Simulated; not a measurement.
For Th²⁺ in [Rn] 5f1 6d1, the spin moment of the 5f shell is fixed at a series of values. The calculation used the in-house radial solver at this level: scalar-relativistic Kohn-Sham, PBEsol, spin-polarised, spherical densities, finite nucleus. Wanted, and plotted below: the energy and the exchange splitting.

The energy falls with the moment, to −0.125 eV at M = 1 μB, the largest moment run; with one electron or hole in the shell the exact energy would hardly depend on M, so most of the fall is the functional's fractional-spin error. A fit E = −I M²/4 gives an exchange integral I of about 0.50 eV, and the exchange splitting grows nearly in proportion to M, to 0.499 eV (0.50 eV per μB).

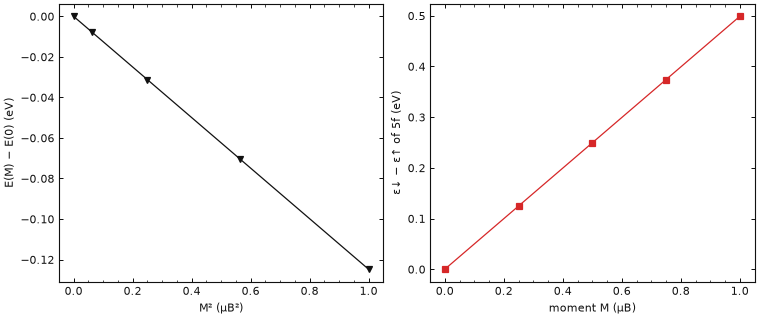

Cost: 5 timed runs behind this took 0.27 to 0.28 s of wall time each (median 0.27 s), on one thread (processor not recorded).
